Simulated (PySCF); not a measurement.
# C5H11N: runs on many settings

Aim: see how C5H11N (`C/C=N/C(C)C`) answers to the choice of functional, basis, grid and SCF options.

Programs: PySCF 2.14.0, with density-fitted response routines of our own. Each step states its level of theory. These are calculated values for one molecule, in the gas phase or a continuum, unless marked as measured. Atoms are numbered from 0 throughout.

## 1. The starting structure

17 atoms, charge 0, multiplicity 1; geometry from: GFN2-xTB.

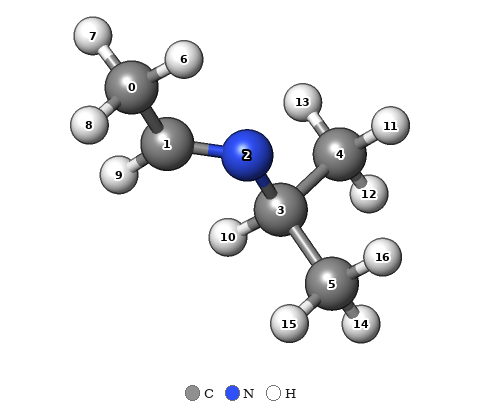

As it starts; carbon grey, nitrogen blue, hydrogen white, atoms numbered; sticks join atoms by distance.

## 2. Indirect couplings: PBE0/6-311+G(2d,p)

Job settings and geometry (Å):

```
{"job": {"kind": "j", "xc": "PBE0", "basis": "6-311+G(2d,p)", "grid": 1, "scf": {"aux": "def2-universal-jkfit"}}, "charge": 0, "multiplicity": 1}
C      2.798055    -0.373139    -0.003073
C      1.367395    -0.298691    -0.401460
N      0.473218     0.008007     0.419093
C     -0.905536     0.066193     0.021019
C     -1.685602    -0.935676     0.872658
C     -1.416051     1.487545     0.257365
H      2.903490    -0.145948     1.053497
H      3.184885    -1.371586    -0.203837
H      3.382742     0.334787    -0.589371
H      1.151811    -0.530982    -1.459354
H     -1.028765    -0.190521    -1.049705
H     -1.543963    -0.705863     1.925005
H     -2.745277    -0.887992     0.635635
H     -1.328557    -1.946215     0.687671
H     -2.473808     1.549934     0.014333
H     -0.870274     2.195011    -0.363104
H     -1.270761     1.757166     1.299787
```

Method: PBE0/6-311+G(2d,p) indirect spin-spin coupling, non-relativistic, gas phase.

On the command line:

```bash
OMP_NUM_THREADS=1 python probes_run.py task.json out
```

The driver reads the jobs from task.json and runs them one after another.

The program printed:

```text
final grid: 58216 points
cycle   1  E = -251.5998404880  dE =  5.137e-01  |g| = 4.642e-01  |ddm| = 3.177e+00
cycle   2  E = -251.5532822379  dE =  4.656e-02  |g| = 6.557e-01  |ddm| = 1.440e+00
cycle   3  E = -251.6523262401  dE = -9.904e-02  |g| = 1.491e-01  |ddm| = 8.830e-01
cycle   4  E = -251.6569191542  dE = -4.593e-03  |g| = 3.557e-02  |ddm| = 1.232e-01
cycle   5  E = -251.6571940927  dE = -2.749e-04  |g| = 3.592e-03  |ddm| = 3.050e-02
cycle   6  E = -251.6571967331  dE = -2.640e-06  |g| = 1.527e-03  |ddm| = 7.270e-03
cycle   7  E = -251.6571972626  dE = -5.295e-07  |g| = 3.933e-04  |ddm| = 1.932e-03
cycle   8  E = -251.6571972998  dE = -3.721e-08  |g| = 9.743e-05  |ddm| = 5.116e-04
cycle   9  E = -251.6571973020  dE = -2.137e-09  |g| = 2.784e-05  |ddm| = 1.735e-04
cycle  10  E = -251.6571973022  dE = -1.854e-10  |g| = 8.947e-06  |ddm| = 4.191e-05
converged SCF energy = -251.6571973022

Indirect spin-spin couplings (Hz)
  i      j    bonds     total        FC       PSO       DSO        SD
  0 C    1 C    1     46.113    47.366    -1.451     0.198         -
  0 C    2 N    2     -9.202    -9.563     0.390     0.015    -0.044
  0 C    3 C    3      8.497     8.588    -0.015    -0.076         -
  0 C    4 C    4     -0.849    -0.847     0.045    -0.047         -
  0 C    5 C    4     -0.843    -0.840     0.045    -0.047         -
  0 C    6 H    1    119.341   117.650     1.040     0.652         -
  0 C    7 H    1    112.242   110.249     1.359     0.634         -
  0 C    8 H    1    112.259   110.266     1.359     0.634         -
  0 C    9 H    2     12.963    13.248     0.008    -0.294         -
  0 C   10 H    4     -0.533    -0.486     0.204    -0.251         -
  1 C    2 N    1     -9.022   -14.174     7.285    -0.078    -2.055
  1 C    3 C    2     -3.501    -3.061    -0.403    -0.037         -
  1 C    4 C    3      4.033     3.952     0.141    -0.061         -
  1 C    5 C    3      3.960     3.884     0.137    -0.060         -
  1 C    6 H    2     -7.522    -7.158    -0.206    -0.159         -
  1 C    7 H    2     -7.805    -7.682    -0.008    -0.115         -
  1 C    8 H    2     -7.905    -7.793     0.004    -0.116         -
  1 C    9 H    1    135.006   134.413    -0.431     1.024         -
  1 C   10 H    3      9.641    10.029    -0.518     0.130         -
  1 C   11 H    4     -0.249    -0.259     0.313    -0.303         -
  1 C   12 H    4      0.740     0.775     0.327    -0.363         -
  1 C   13 H    4     -0.352    -0.333     0.005    -0.023         -
  1 C   14 H    4      0.694     0.731     0.325    -0.362         -
  1 C   15 H    4     -0.358    -0.336     0.002    -0.024         -
  1 C   16 H    4     -0.252    -0.261     0.310    -0.302         -
  2 N    3 C    1      1.969     1.420     1.127    -0.112    -0.466
  2 N    4 C    2     -3.095    -3.284     0.137    -0.015     0.067
  2 N    5 C    2     -2.948    -3.139     0.139    -0.014     0.066
  2 N    6 H    3     -2.730    -3.038     0.332    -0.057     0.032
  2 N    7 H    3     -3.208    -3.449     0.057     0.154     0.031
  2 N    8 H    3     -3.090    -3.326     0.058     0.151     0.027
  2 N    9 H    2      4.529     3.006     1.313     0.216    -0.006
  2 N   10 H    2      1.509     1.234     0.202     0.062     0.011
  2 N   11 H    3     -1.470    -1.551     0.153    -0.073     0.001
  2 N   12 H    3     -5.488    -5.575    -0.058     0.169    -0.025
  2 N   13 H    3     -0.918    -0.923    -0.042    -0.042     0.087
  2 N   14 H    3     -5.387    -5.475    -0.056     0.169    -0.026
  2 N   15 H    3     -0.887    -0.893    -0.041    -0.039     0.085
  2 N   16 H    3     -1.423    -1.503     0.151    -0.072     0.001
  3 C    4 C    1     34.415    34.679    -0.489     0.225         -
  3 C    5 C    1     34.305    34.568    -0.488     0.225         -
  3 C    6 H    4     -0.523    -0.485     0.207    -0.245         -
  3 C    7 H    4     -1.224    -1.183     0.220    -0.261         -
  3 C    8 H    4     -1.313    -1.272     0.221    -0.262         -
  3 C    9 H    3     11.603    11.792    -0.292     0.103         -
  3 C   10 H    1    116.359   114.894     0.268     1.196         -
  3 C   11 H    2     -5.835    -5.864     0.076    -0.047         -
  3 C   12 H    2     -2.610    -2.611     0.059    -0.058         -
  3 C   13 H    2     -5.033    -4.977     0.003    -0.059         -
  3 C   14 H    2     -2.715    -2.716     0.056    -0.054         -
  3 C   15 H    2     -4.996    -4.939     0.004    -0.061         -
  3 C   16 H    2     -5.837    -5.864     0.074    -0.047         -
  4 C    5 C    2     -0.748    -0.552    -0.196     0.000         -
  4 C    7 H    5      1.865     1.877     0.121    -0.134         -
  4 C    8 H    5      1.663     1.694     0.214    -0.245         -
  4 C    9 H    4     -1.191    -1.155     0.132    -0.169         -
  4 C   10 H    2     -0.725    -0.614     0.006    -0.117         -
  4 C   11 H    1    117.333   115.575     1.033     0.725         -
  4 C   12 H    1    112.646   110.754     1.198     0.694         -
  4 C   13 H    1    115.459   113.617     1.138     0.704         -
  4 C   14 H    3      2.146     2.165    -0.026     0.006         -
  4 C   15 H    3      9.546     9.658     0.347    -0.460         -
  4 C   16 H    3      2.841     2.865    -0.027     0.003         -
  5 C    7 H    5      1.591     1.622     0.214    -0.245         -
  5 C    8 H    5      1.949     1.962     0.120    -0.132         -
  5 C    9 H    4     -1.202    -1.165     0.128    -0.165         -
  5 C   10 H    2     -0.779    -0.669     0.005    -0.115         -
  5 C   11 H    3      2.850     2.873    -0.026     0.002         -
  5 C   12 H    3      2.116     2.135    -0.024     0.004         -
  5 C   13 H    3      9.539     9.651     0.347    -0.460         -
  5 C   14 H    1    112.740   110.849     1.198     0.694         -
  5 C   15 H    1    115.479   113.636     1.141     0.702         -
  5 C   16 H    1    117.241   115.482     1.036     0.724         -
  6 H    7 H    2    -12.997   -12.793     2.580    -2.785         -
  6 H    8 H    2    -13.193   -12.990     2.576    -2.779         -
  6 H    9 H    3      8.152     8.683     2.367    -2.898         -
  6 H   10 H    5     -0.175     0.016     1.062    -1.253         -
  7 H    8 H    2    -18.571   -18.423     2.550    -2.698         -
  7 H    9 H    3      2.563     2.661     0.510    -0.607         -
  7 H   12 H    6      0.666     0.778     0.726    -0.839         -
  7 H   15 H    6     -0.247    -0.134     0.715    -0.828         -
  7 H   16 H    6     -0.223    -0.105     0.754    -0.871         -
  8 H    9 H    3      2.426     2.532     0.553    -0.659         -
  8 H   11 H    6     -0.224    -0.108     0.747    -0.863         -
  8 H   13 H    6     -0.251    -0.137     0.721    -0.835         -
  8 H   14 H    6      0.655     0.768     0.727    -0.839         -
  9 H   10 H    4     -0.273    -0.569    -1.905     2.201         -
  9 H   12 H    5     -0.539    -0.412     0.784    -0.911         -
  9 H   14 H    5     -0.525    -0.398     0.778    -0.904         -
 10 H   11 H    3      9.909    10.347     2.301    -2.739         -
 10 H   12 H    3      1.805     1.863     0.248    -0.306         -
 10 H   13 H    3      3.759     3.803     0.167    -0.211         -
 10 H   14 H    3      1.830     1.886     0.239    -0.295         -
 10 H   15 H    3      3.760     3.804     0.165    -0.209         -
 10 H   16 H    3      9.918    10.356     2.300    -2.738         -
 11 H   12 H    2    -12.950   -12.788     2.394    -2.556         -
 11 H   13 H    2    -13.172   -13.028     2.308    -2.453         -
 11 H   14 H    4     -0.410    -0.309     0.482    -0.583         -
 11 H   15 H    4     -0.518    -0.288     1.372    -1.602         -
 12 H   13 H    2    -12.866   -12.709     2.422    -2.579         -
 12 H   16 H    4     -0.406    -0.305     0.483    -0.583         -
 13 H   15 H    4      2.552     2.796     1.597    -1.840         -
 13 H   16 H    4     -0.515    -0.285     1.372    -1.602         -
 14 H   15 H    2    -12.888   -12.731     2.420    -2.577         -
 14 H   16 H    2    -12.916   -12.753     2.398    -2.562         -
 15 H   16 H    2    -13.133   -12.989     2.312    -2.457         -
```

Run time: 45 s. Hardware: 1 thread of Intel Xeon Platinum 8488C, shared host; peak memory 0.85 GiB.

The basis is not made for couplings: without tight functions at the nuclei these values are rough.

Beyond four bonds or across contacts, the largest of 1 Hz or more: C5–H8 1.9 Hz, C4–H7 1.9 Hz, C4–H8 1.7 Hz, C5–H7 1.6 Hz.

Couplings of 1 Hz or more over one to four bonds, nine at most for each number, with means over like pairs (isotopes 13C, 1H, 15N):

| pair | bonds | J (Hz) | Fermi contact (Hz) | dihedral (°) |
| --- | --- | --- | --- | --- |
| C1–H9 | 1 | 135.0 | 134.4 | – |
| C3–H10 | 1 | 116.4 | 114.9 | – |
| C4–H11 | 1 | 115.1 | 113.3 | – |
| C0–H6 | 1 | 114.6 | 112.7 | – |
| C0–C1 | 1 | 46.1 | 47.4 | – |
| C3–C4 | 1 | 34.4 | 34.6 | – |
| C1–N2 | 1 | -9.0 | -14.2 | – |
| N2–C3 | 1 | 2.0 | 1.4 | – |
| H6–H7 | 2 | -14.9 | -14.7 | – |
| H11–H12 | 2 | -13.0 | -12.8 | – |
| C0–H9 | 2 | 13.0 | 13.2 | – |
| C0–N2 | 2 | -9.2 | -9.6 | – |
| C1–H6 | 2 | -7.7 | -7.5 | – |
| N2–H9 | 2 | 4.5 | 3.0 | – |
| C3–H11 | 2 | -4.5 | -4.5 | – |
| C1–C3 | 2 | -3.5 | -3.1 | – |
| N2–C4 | 2 | -3.0 | -3.2 | – |
| C3–H9 | 3 | 11.6 | 11.8 | 0 |
| C1–H10 | 3 | 9.6 | 10.0 | 0 |
| C0–C3 | 3 | 8.5 | 8.6 | -180 |
| H10–H11 | 3 | 5.2 | 5.3 | – |
| C4–H14 | 3 | 4.8 | 4.9 | – |
| H6–H9 | 3 | 4.4 | 4.6 | – |
| C1–C4 | 3 | 4.0 | 3.9 | 120 |
| N2–H6 | 3 | -3.0 | -3.3 | – |
| N2–H11 | 3 | -2.6 | -2.7 | – |
| C4–H9 | 4 | -1.2 | -1.2 | – |
| C3–H6 | 4 | -1.0 | -1.0 | – |

Means hide unlike values in this fixed geometry: H10–H11 from 1.8 to 9.9 Hz; C4–H14 from 2.1 to 9.5 Hz; H6–H9 from 2.4 to 8.2 Hz. They hold only if the pairs exchange fast.

The spin-dipole term was solved for some atoms only; pairs without it lack that part.

Quadrupole couplings from the field gradients of the same density:

| atom | isotope | eQq/h (MHz) | η |
| --- | --- | --- | --- |
| N2 | 14N | -4.751 | 0.42 |

## 3. NMR shieldings: PBE0/def2-SVP

Settings changed since step 2:

```diff
@@ -1,2 +1,2 @@
-{"job": {"kind": "j", "xc": "PBE0", "basis": "6-311+G(2d,p)", "grid": 1, "scf": {"aux": "def2-universal-jkfit"}}, "charge": 0, "multiplicity": 1}
+{"job": {"kind": "nmr", "xc": "PBE0", "basis": "def2-SVP", "pop": true, "scf": {"guess": "atom"}}, "charge": 0, "multiplicity": 1}
 C      2.798055    -0.373139    -0.003073
```

Method: GIAO PBE0/def2-SVP NMR shielding, non-relativistic, gas phase.

The program printed:

```text
final grid: 126128 points
cycle   1  E = -251.0552510652  dE =  1.752e+00  |g| = 1.136e+00  |ddm| = 4.225e+00
cycle   2  E = -250.8475146738  dE =  2.077e-01  |g| = 1.437e+00  |ddm| = 3.671e+00
cycle   3  E = -251.3743706807  dE = -5.269e-01  |g| = 3.525e-01  |ddm| = 2.789e+00
cycle   4  E = -251.4027190225  dE = -2.835e-02  |g| = 5.643e-02  |ddm| = 3.481e-01
cycle   5  E = -251.4034121642  dE = -6.931e-04  |g| = 1.122e-02  |ddm| = 5.987e-02
cycle   6  E = -251.4034431644  dE = -3.100e-05  |g| = 3.349e-03  |ddm| = 1.949e-02
cycle   7  E = -251.4034453538  dE = -2.189e-06  |g| = 1.126e-03  |ddm| = 4.243e-03
cycle   8  E = -251.4034456667  dE = -3.130e-07  |g| = 1.722e-04  |ddm| = 1.427e-03
cycle   9  E = -251.4034456734  dE = -6.656e-09  |g| = 6.202e-05  |ddm| = 3.252e-04
cycle  10  E = -251.4034456743  dE = -8.878e-10  |g| = 1.713e-05  |ddm| = 6.961e-05
converged SCF energy = -251.4034456743

GIAO shielding tensors (ppm)
atom      isotropic    diamagn.    paramagn.     s11        s22        s33       span
  0 C      172.439     248.795     -76.356    159.674    160.185    197.459     37.785
  1 C       45.460     258.395    -212.935    -40.851     50.969    126.261    167.112
  2 N      -93.385     323.694    -417.080   -370.362   -125.271    215.477    585.839
  3 C      133.882     246.348    -112.466    112.748    123.764    165.135     52.387
  4 C      170.137     245.490     -75.353    154.613    163.445    192.352     37.738
  5 C      170.288     245.576     -75.288    154.889    163.617    192.357     37.467
  6 H       29.891      30.481      -0.589     26.468     29.102     34.105      7.636
  7 H       30.032      28.885       1.147     27.222     28.021     34.853      7.631
  8 H       30.021      28.988       1.032     27.220     27.990     34.853      7.633
  9 H       23.995      34.691     -10.695     23.130     23.171     25.686      2.556
 10 H       28.632      33.942      -5.310     26.603     27.788     31.507      4.904
 11 H       30.383      30.699      -0.315     27.532     28.812     34.806      7.273
 12 H       30.785      29.759       1.026     26.950     28.753     36.653      9.703
 13 H       30.954      31.038      -0.084     26.941     29.036     36.887      9.946
 14 H       30.777      29.829       0.948     26.933     28.766     36.632      9.699
 15 H       30.941      31.185      -0.244     26.926     29.003     36.893      9.966
 16 H       30.389      30.764      -0.375     27.510     28.827     34.830      7.319
```

Wall time 27 s (1 thread of Intel Xeon Platinum 8488C, shared host); peak memory 0.71 GiB.

Shifts follow as δ = σ(reference) − σ, with reference shieldings (ppm) from runs at the same level and on the same kind of geometry: 1H TMS 31.81, 13C TMS 196.2, 15N NH3 272.0. The references are single molecules in the gas phase, so shifts against H2O, NH3, PH3, H3PO4 or CFCl3 are not on the usual liquid scales and can be off by tens of ppm. Atoms listed in one row are averaged.

| atoms | environment | σ (ppm) | δ (ppm) |
| --- | --- | --- | --- |
| C1 | C=N carbon | 45.5 | 150.7 |
| C3 | sp3 CH bonded to N | 133.9 | 62.3 |
| C4, C5 | methyl carbon | 170.2 | 25.9 |
| C0 | methyl carbon | 172.4 | 23.7 |
| H9 | hydrogen on a C=N carbon | 24.00 | 7.81 |
| H10 | hydrogen on an sp3 CH bonded to N | 28.63 | 3.17 |
| H6, H7, H8 | hydrogen on a methyl carbon | 29.98 | 1.82 |
| H11, H12, H13, H14, H15, H16 | hydrogen on a methyl carbon | 30.70 | 1.10 |
| N2 | imine nitrogen | -93.4 | 365.3 |

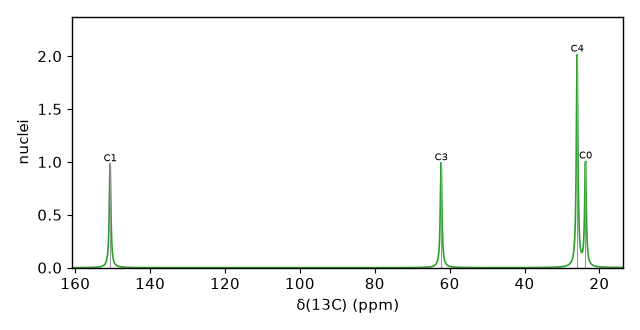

13C lines at the computed shifts, without couplings. Lines are broadened to a width of 0.51 ppm (Lorentzian).

The run also stored atomic charges by several schemes (e):

| atoms | Mulliken | IAO | Hirshfeld | ESP fit |
| --- | --- | --- | --- | --- |
| C0 | -0.01 | -0.43 | -0.12 | -0.38 |
| C1 | -0.09 | 0.04 | 0.05 | 0.43 |
| N2 | -0.19 | -0.27 | -0.14 | -0.58 |
| C3 | -0.08 | 0.02 | 0.03 | 0.53 |
| C4, C5 | -0.01 | -0.41 | -0.12 | -0.51 |

ESP fit charges:

C0 -0.38; C1 0.43; N2 -0.58; C3 0.53; C4 -0.51; C5 -0.50; H6 0.12; H7 0.10; H8 0.10; H9 -0.04; H10 -0.05; H11 0.15; H12 0.12; H13 0.13; H14 0.12; H15 0.13; H16 0.14

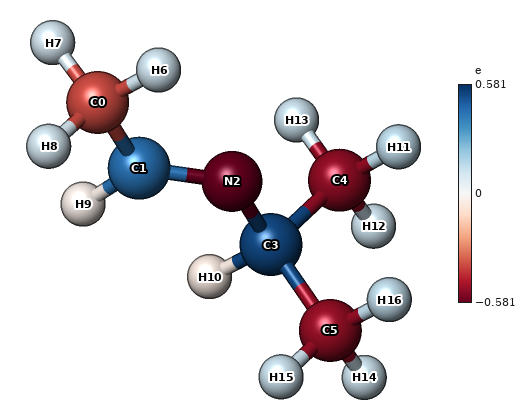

ESP fit charges, as colours on the atoms.

Mayer bond orders: C0–C1 1.04, C1–N2 1.99, N2–C3 0.96, C3–C4 1.05, C3–C5 1.06.

Orbitals, density, ELF and potential are computed afterwards from the orbital file.

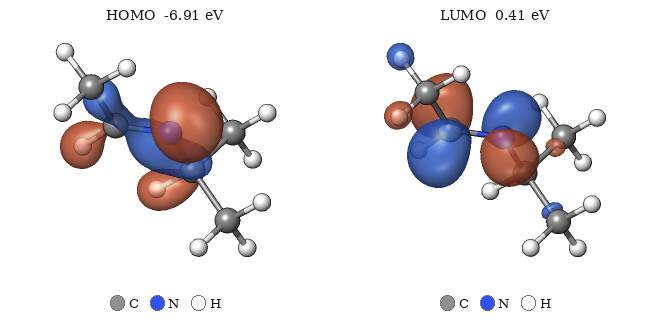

PBE0/def2-SVP orbitals near the gap, drawn at the value that encloses 70 % of each; the two colours are the two signs.

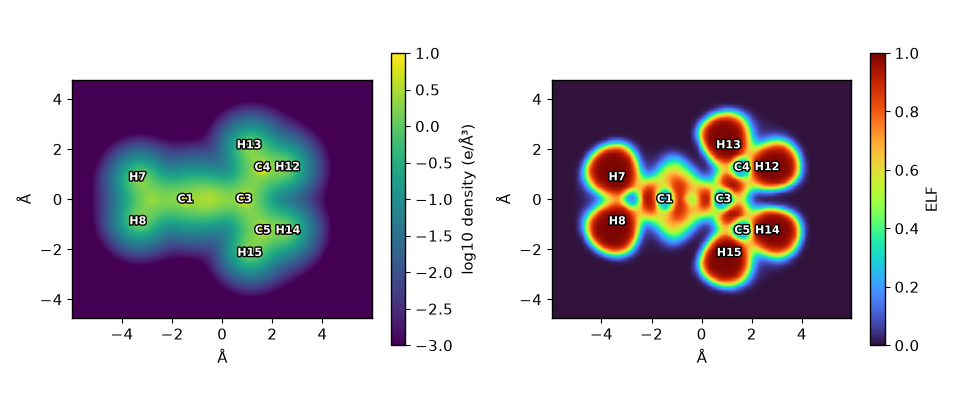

Density (left) and ELF (right) in a plane through or near 10 of the atoms.

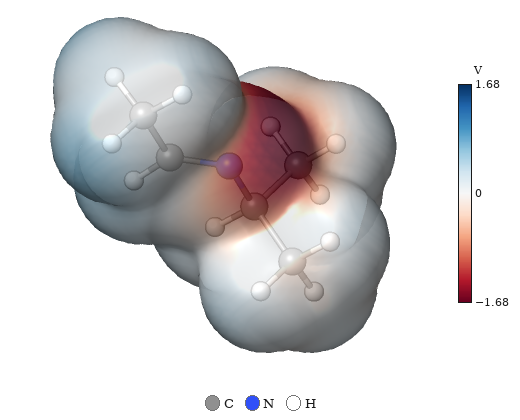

Electrostatic potential on the surface of density 0.002 e/bohr³; red is low, blue high. It runs from -1.68 V near N2 to 0.68 V near H7.

## 4. TDDFT and polarisability: HF/Sadlej pVTZ

Settings changed since step 3:

```diff
@@ -1,2 +1,2 @@
-{"job": {"kind": "nmr", "xc": "PBE0", "basis": "def2-SVP", "pop": true, "scf": {"guess": "atom"}}, "charge": 0, "multiplicity": 1}
+{"job": {"kind": "uv", "xc": "HF", "basis": "Sadlej pVTZ", "nstates": 1, "ntriplets": 0, "tda": false, "grid": 0, "scf": {"max_cycle": 98}}, "charge": 0, "multiplicity": 1}
 C      2.798055    -0.373139    -0.003073
```

Level: TDDFT HF/Sadlej pVTZ, vertical, gas phase, core orbitals frozen in the response.

The program printed:

```text
final grid: 13312 points
cycle   1  E = -250.1560831515  dE =  1.161e+00  |g| = 4.744e-01  |ddm| = 1.738e+01
cycle   2  E = -250.2239830633  dE = -6.790e-02  |g| = 2.166e-01  |ddm| = 4.936e+00
cycle   3  E = -250.2342200290  dE = -1.024e-02  |g| = 8.424e-02  |ddm| = 1.021e+00
cycle   4  E = -250.2363593847  dE = -2.139e-03  |g| = 2.110e-02  |ddm| = 5.203e-01
cycle   5  E = -250.2365058466  dE = -1.465e-04  |g| = 5.821e-03  |ddm| = 1.704e-01
cycle   6  E = -250.2365314830  dE = -2.564e-05  |g| = 2.749e-03  |ddm| = 4.381e-02
cycle   7  E = -250.2365362396  dE = -4.757e-06  |g| = 9.804e-04  |ddm| = 2.163e-02
cycle   8  E = -250.2365369460  dE = -7.064e-07  |g| = 2.687e-04  |ddm| = 8.822e-03
cycle   9  E = -250.2365369922  dE = -4.622e-08  |g| = 6.153e-05  |ddm| = 3.150e-03
cycle  10  E = -250.2365369948  dE = -2.595e-09  |g| = 1.509e-05  |ddm| = 8.295e-04
cycle  11  E = -250.2365369950  dE = -1.378e-10  |g| = 3.532e-06  |ddm| = 1.960e-04
converged SCF energy = -250.2365369950

Static polarisability (au): isotropic 69.674, principal 61.104 61.217 86.701

Singlet excitations
state   eV       nm        f      main configurations
  1   5.8354    212.5   0.00031   H->L+25 0.34, H->L+22 0.15, H->L+12 0.14
```

Run time: 20 s. Hardware: 1 thread of Intel Xeon Platinum 8488C, shared host; peak memory 0.9 GiB.

The cap on cycles was not reached: the SCF converged in 11 cycles.

The orbitals next to the gap, with their largest atomic shares:

| orbital | eV | atoms |
| --- | --- | --- |
| HOMO−3 | -13.28 | C4 22 %, C5 22 %, C3 12 % |
| HOMO−2 | -12.78 | C3 25 %, C4 14 %, C5 14 % |
| HOMO−1 | -10.84 | N2 35 %, C1 26 %, C3 10 % |
| HOMO | -10.70 | N2 53 %, C1 13 %, C3 12 % |
| LUMO | 0.99 | H7 17 %, H8 17 %, H9 15 % |
| LUMO+1 | 1.18 | H14 16 %, H12 16 %, H7 13 % |
| LUMO+2 | 1.21 | H13 20 %, H15 20 %, C0 8 % |

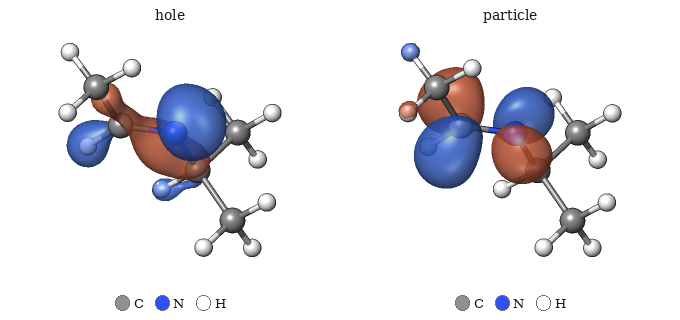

Leading natural transition orbitals of singlet state 1: the electron leaves the hole (left) for the particle orbital (right).

Further results of this job:

| property | computed |
| --- | --- |
| dipole moment (D) | 1.59 |
| polarisability (Å³) | 10.32 |
| HOMO–LUMO gap (eV) | 11.69 |
| −ε(HOMO) (eV) | 10.70 |

## 5. Excited states and response: KT3/6-31G in chloroform

Settings changed since step 4:

```diff
@@ -1,2 +1,2 @@
-{"job": {"kind": "uv", "xc": "HF", "basis": "Sadlej pVTZ", "nstates": 1, "ntriplets": 0, "tda": false, "grid": 0, "scf": {"max_cycle": 98}}, "charge": 0, "multiplicity": 1}
+{"job": {"kind": "uv", "xc": "KT3", "basis": "6-31G", "solvent": "chloroform", "nstates": 12, "ntriplets": 0, "tda": false, "scf": {"guess": "huckel"}, "grid": 3}, "charge": 0, "multiplicity": 1}
 C      2.798055    -0.373139    -0.003073
```

Method: TDDFT KT3/6-31G, vertical, IEF-PCM chloroform (non-equilibrium linear response), core orbitals frozen in the response.

The program printed:

```text
final grid: 192384 points
cycle   1  E = -249.7099695945  dE =  2.645e+00  |g| = 4.759e+00  |ddm| = 8.551e+00
cycle   2  E = -244.4805697887  dE =  5.229e+00  |g| = 5.041e+00  |ddm| = 2.252e+01
cycle   3  E = -255.4317235911  dE = -1.095e+01  |g| = 1.272e+00  |ddm| = 2.131e+01
cycle   4  E = -255.5847075641  dE = -1.530e-01  |g| = 9.950e-01  |ddm| = 2.243e+00
cycle   5  E = -255.8351831882  dE = -2.505e-01  |g| = 2.915e-01  |ddm| = 1.398e+00
cycle   6  E = -255.8537233660  dE = -1.854e-02  |g| = 1.024e-01  |ddm| = 2.957e-01
cycle   7  E = -255.8565121106  dE = -2.789e-03  |g| = 1.268e-02  |ddm| = 1.172e-01
cycle   8  E = -255.8565443983  dE = -3.229e-05  |g| = 5.303e-03  |ddm| = 1.893e-02
cycle   9  E = -255.8565519014  dE = -7.503e-06  |g| = 1.233e-03  |ddm| = 8.628e-03
cycle  10  E = -255.8565523123  dE = -4.109e-07  |g| = 1.385e-04  |ddm| = 2.202e-03
cycle  11  E = -255.8565523175  dE = -5.236e-09  |g| = 2.796e-05  |ddm| = 2.496e-04
cycle  12  E = -255.8565523177  dE = -1.716e-10  |g| = 1.149e-05  |ddm| = 3.653e-05
converged SCF energy = -255.8565523177

Static polarisability (au): isotropic 74.232, principal 59.186 66.501 97.008

Singlet excitations
state   eV       nm        f      main configurations
  1   5.2604    235.7   0.00461   H->L 1.00
  2   7.3751    168.1   0.31768   H-1->L 0.72, H-3->L 0.21
  3   7.4953    165.4   0.00629   H-2->L 1.00
  4   7.8035    158.9   0.06350   H->L+1 0.95
  5   8.1264    152.6   0.01550   H->L+2 0.45, H-3->L 0.44
  6   8.4034    147.5   0.37925   H->L+2 0.45, H-3->L 0.25, H-1->L 0.12
  7   8.4119    147.4   0.01412   H-4->L 0.96
  8   8.4403    146.9   0.13778   H->L+3 0.93
  9   8.8295    140.4   0.00126   H-5->L 0.97
 10   8.9273    138.9   0.01092   H-6->L 0.96
 11   9.0345    137.2   0.00189   H->L+4 1.00
 12   9.1017    136.2   0.00002   H-1->L+1 0.50, H->L+5 0.49
```

It took 13 s on 1 thread of Intel Xeon Platinum 8488C, shared host; peak memory 0.72 GiB.

In short: HOMO -5.46 eV, LUMO -0.53 eV; lowest singlet 5.26 eV.

(Part 1 of 2 ends here.)
